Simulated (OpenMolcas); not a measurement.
# [NH2]− (SMILES [NH2-]) at 4 levels

Aim: a comparison of 4 runs (HF/STO-3G, B3LYP/6-31G*, SVWN5/pcseg-1, r2SCAN/pcseg-1) of [NH2]−. 

The results are computed with OpenMolcas 26.06.

### 1 The structure to begin with

[NH2]− has 3 atoms, charge -1, and is taken as a singlet. As SMILES, `[NH2-]`. The shape is that of a PBE0-D4/def2-TZVPD optimisation.

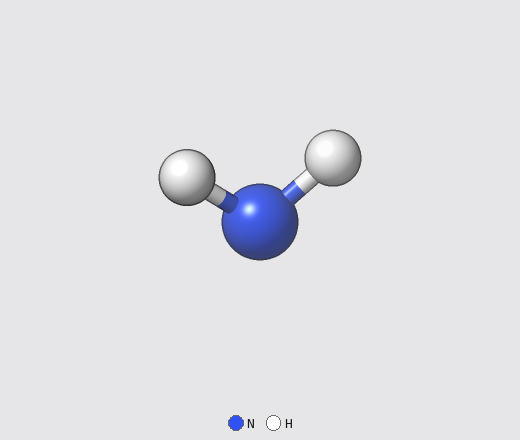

The structure, seen from a chosen angle (nitrogen blue, hydrogen white).

### 2 Energy and gradient at HF/STO-3G (run 1)

Input file test.input:

```
>>> EXPORT MOLCAS_PRINT=2

&GATEWAY
  BasLib = $CurrDir
  Coord
  3
  angstrom
  N        0.342200      -0.203000       0.168700
  H        0.125500       0.801200       0.156000
  H       -0.467700      -0.598200      -0.324700
  Basis = STO-3G
  Group = NoSym

&SEWARD

&SCF
  Charge = -1
  Thresholds = 1e-10 1e-07 1e-07 1e-05
  PrOrbitals = 1 1

&ALASKA
```

The basis set STO-3G is read from a file made from the Basis Set Exchange's data (not shown).

Run with:

```
$ export MOLCAS_MEM=1860
$ pymolcas test.input > test.log
```

Log:

```text
--- Start Module: gateway ---
[...]
--- Stop Module: gateway /rc=_RC_ALL_IS_WELL_ ---
[...]
      Basis functions            7
[...]
--- Start Module: scf ---
[...]
       Convergence after  11 Iterations
[...]
::    Total SCF energy                                -54.5779179104
[...]
      Total spin, S                                     0.0000000000
[...]
      Total electronic charge=   10.000000
      Total            charge=   -1.000000
[...]
      Dipole Moment (debye):
      Origin of the operator (angstrom)=    0.2776   -0.1647    0.1369
                   X= -6.7965E-01               Y=  4.0323E-01               Z= -3.3505E-01           Total=  8.5836E-01
      Center of Charge (angstrom)
[...]
--- Stop Module: scf /rc=_RC_ALL_IS_WELL_ ---
[...]
--- Start Module: alaska ---
[...]
 *              Molecular gradients               *
 **************************************************
  Irreducible representation: a
 ------------------------------------------------------------------------------------------
                              X                       Y                       Z
 ------------------------------------------------------------------------------------------
  N1               -6.08795305818766E-02    3.61268365513112E-02   -3.00115152022618E-02
  H2                2.31910199014086E-02   -3.51739753169111E-02    9.13062886024896E-03
  H3                3.76885106804685E-02   -9.52861234401192E-04    2.08808863420131E-02
 ------------------------------------------------------------------------------------------
--- Stop Module: alaska /rc=_RC_ALL_IS_WELL_ ---
[...]
```

Wall time 3.9 s (1 thread of AMD EPYC 7R43 (Zen 3), shared host); peak memory 0.37 GiB.

### 3 Energy and gradient at B3LYP/6-31G(d) (Cartesian functions) (run 2)

Input file geom.xyz:

```xyz
3

N      0.342200    -0.203000     0.168700
H      0.125500     0.801200     0.156000
H     -0.467700    -0.598200    -0.324700
```

Input file run.inp:

```
* H2N Kohn-Sham DFT
>>> EXPORT MOLCAS_PRINT=2

&gateway
  baslib
  $CurrDir
  coord
  geom.xyz
  basis
  6-31Gs
  group
  NoSym

&seward
  gridinput
  Grid=UltraFine
  End of Grid

&scf
  charge
  -1
  ksdft
  B3LYP
  thresholds
  1e-10 1e-07 1e-07 1e-05
  prorbitals
  1

&alaska
```

The basis set 6-31G* is read from a file made from the Basis Set Exchange's data (not shown).

Run with:

```
$ export MOLCAS_MEM=1860
$ pymolcas run.inp > run.log
```

Log:

```text
--- Start Module: gateway ---
[...]
--- Stop Module: gateway /rc=_RC_ALL_IS_WELL_ ---
[...]
      Basis functions           19
[...]
--- Start Module: scf ---
[...]
       Convergence after  12 Iterations
[...]
::    Total KS-DFT energy                             -55.8397518341
[...]
      Total spin, S                                     0.0000000000
[...]
      Total electronic charge=   10.000000
      Total            charge=   -1.000000
[...]
      Dipole Moment (debye):
      Origin of the operator (angstrom)=    0.2776   -0.1647    0.1369
                   X= -1.0361E+00               Y=  6.1470E-01               Z= -5.1080E-01           Total=  1.3086E+00
      Center of Charge (angstrom)
[...]
--- Stop Module: scf /rc=_RC_ALL_IS_WELL_ ---
[...]
--- Start Module: alaska ---
[...]
 *              Molecular gradients               *
 **************************************************
  Irreducible representation: a
 ------------------------------------------------------------------------------------------
                              X                       Y                       Z
 ------------------------------------------------------------------------------------------
  N1               -2.12645816604948E-02    1.26231914482918E-02   -1.04822274524905E-02
  H2                8.05494377758639E-03   -1.23991859568191E-02    3.15175808458779E-03
  H3                1.32096378829081E-02   -2.24005491470725E-04    7.33046936790305E-03
 ------------------------------------------------------------------------------------------
--- Stop Module: alaska /rc=_RC_ALL_IS_WELL_ ---
[...]
```

It took 7.5 s on 1 thread of AMD EPYC 7R43 (Zen 3), shared host; peak memory 0.37 GiB.

Run 3 isn't shown in full; the table further down has it.

### 4 Energy and forces at r2SCAN/pcseg-1 (run 4)

Input file input.xyz:

```xyz
3

N      0.342200    -0.203000     0.168700
H      0.125500     0.801200     0.156000
H     -0.467700    -0.598200    -0.324700
```

Input file run.inp:

```
&GATEWAY
BasLib = $CurrDir
Coord = input.xyz
Basis = pcseg-1
Group = NoSym
&SEWARD
GridInput
Grid=UltraFine
End of Grid
&SCF
Charge = -1
KSDFT = 2
1.0 MGGA_X_R2SCAN
1.0 MGGA_C_R2SCAN
Thresholds = 1e-10 1e-07 1e-07 1e-05
PrOrbitals = 1 1
&ALASKA
```

The basis set pcseg-1 is read from a file made from the Basis Set Exchange's data (not shown).

Run with:

```
$ export MOLCAS_MEM=1860
$ pymolcas run.inp > run.log
```

Log:

```text
--- Start Module: gateway ---
[...]
--- Stop Module: gateway /rc=_RC_ALL_IS_WELL_ ---
[...]
      Basis functions           24
[...]
--- Start Module: scf ---
[...]
       Convergence after  14 Iterations
[...]
::    Total KS-DFT energy                             -55.8108488489
[...]
      Total spin, S                                     0.0000000000
[...]
      Total electronic charge=   10.000000
      Total            charge=   -1.000000
[...]
      Dipole Moment (debye):
      Origin of the operator (angstrom)=    0.2776   -0.1647    0.1369
                   X= -1.0978E+00               Y=  6.5130E-01               Z= -5.4121E-01           Total=  1.3865E+00
      Center of Charge (angstrom)
[...]
--- Stop Module: scf /rc=_RC_ALL_IS_WELL_ ---
[...]
--- Start Module: alaska ---
[...]
 *              Molecular gradients               *
 **************************************************
  Irreducible representation: a
 ------------------------------------------------------------------------------------------
                              X                       Y                       Z
 ------------------------------------------------------------------------------------------
  N1               -1.88119973204182E-02    1.11684265517751E-02   -9.27311935495356E-03
  H2                7.00707143152890E-03   -1.12510342052494E-02    2.69177209371683E-03
  H3                1.18049258888839E-02    8.26076534771181E-05    6.58134726123860E-03
 ------------------------------------------------------------------------------------------
--- Stop Module: alaska /rc=_RC_ALL_IS_WELL_ ---
[...]
```

Run time: 9.6 s. Hardware: 1 thread of AMD EPYC 7R43 (Zen 3), shared host; peak memory 0.37 GiB.

### 5 Overview of the runs

| run | level | Cartesian functions | integration grid | energy (Eh) | HOMO energy (eV) | LUMO energy (eV) | HOMO–LUMO gap (eV) | wall time |
| --- | --- | --- | --- | --- | --- | --- | --- | --- |
| 1 | HF/STO-3G | no | – | -54.577918 | 5.41 | 30.92 | 25.51 | 3.9 s |
| 2 | B3LYP/6-31G* (Cartesian functions) | yes | UltraFine | -55.839752 | 4.52 | 10.44 | 5.91 | 7.5 s |
| 3 | SVWN5/pcseg-1 | no | UltraFine | -55.372767 | 5.20 | 7.84 | 2.64 | 6.9 s |
| 4 | r2SCAN/pcseg-1 | no | UltraFine | -55.810849 | 4.91 | 8.70 | 3.79 | 9.6 s |

### 6 What came out

| quantity | value |
| --- | --- |
| run 4: total energy | -55.81085 Eh |
| run 4: HOMO energy | 4.91 eV |
| run 4: LUMO energy | 8.70 eV |
| run 4: HOMO–LUMO gap (to an unbound level, set by the basis) | 3.79 eV |
| run 4: largest force on an atom | 1.222 eV/Å |

What this shows: The HOMO–LUMO gap runs from 2.64 eV (SVWN5/pcseg-1) to 25.51 eV (HF/STO-3G). The two ends differ in method and basis. The empty levels of an anion lie above zero and hang on the basis. Totals of different functionals can't be ranked against each other. In runs 1, 2, 3, 4 the HOMO lies above zero, so the outermost electron may be held by the basis alone. In run 1 the basis is minimal, so dipoles, gaps and forces are rough. All runs together took 28 s, the longest 9.6 s.
